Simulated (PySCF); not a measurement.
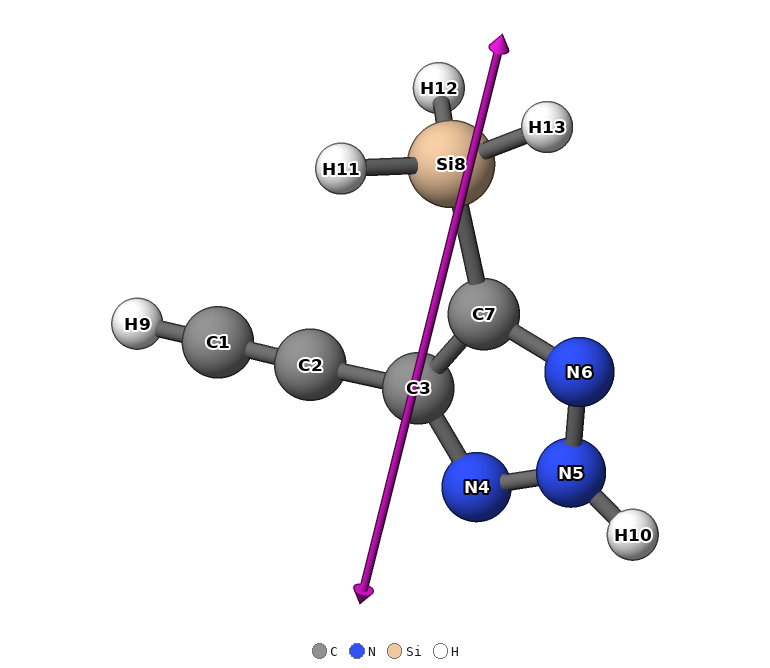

The double arrow shows the direction of the transition dipole to excited singlet state 7 (its length means nothing). The computed structure is the end point of a GFN2-xTB optimisation. No frequency run is at hand to confirm it as a minimum. Method: TDDFT PBE0/def2-SVPD, vertical, gas phase, core orbitals frozen in the response (PySCF 2.14.0).

**How is the transition polarised?**

Nearly parallel to the N5–N6 bond.

**Where does the transition lie, and how strong is it?**

6.95 eV (179 nm), oscillator strength 0.12, mainly HOMO−2 → LUMO (weight 0.74); transition dipole 2.17 D.

The geometry is semi-empirical. Around Si such bond lengths and angles can be off by a tenth of an ångström or more and by several degrees, and values that hang on the shape move with them.

The TDDFT PBE0/def2-SVPD run behind this (13 atoms in its input) took 40 s on one thread of Arm Neoverse V1, with a peak memory of 0.84 GiB. The host was shared with other jobs, which can slow a run.
